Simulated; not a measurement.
# The crystal structure of LaBr₃

LaBr₃ in the cubic space group Pm3̄m, a = 5.871 Å. The picture shows the structure after relaxing cell and atoms with r²SCAN.

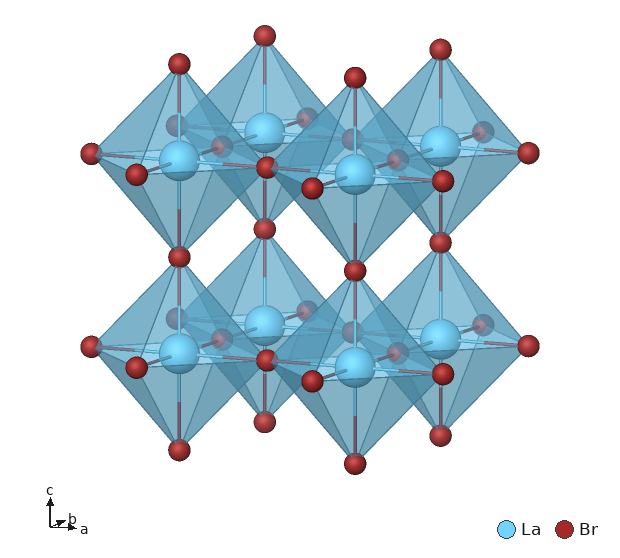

The La atoms sit inside the shaded polyhedra. The frame is the conventional cell. Atoms beyond the cell are drawn where they complete the neighbours of those inside.

Around each La lie six Br, at the corners of a regular octahedron, 2.94 Å away. The LaBr₆ octahedra share corners with one another. Each Br is bound to two La. The bonds link all atoms into one three-dimensional net.

With 1 formula unit in a cell of 202.4 Å³ the density is 3.11 g/cm³. The structure was constructed for the calculation and doesn't come from an experiment.

Measured cost: 8.3 s on 4 threads of Arm Neoverse V2, shared host (cell relaxation, r2SCAN, LaBr3, 4 atoms, k-mesh 6×6×6, cutoff 500 eV).
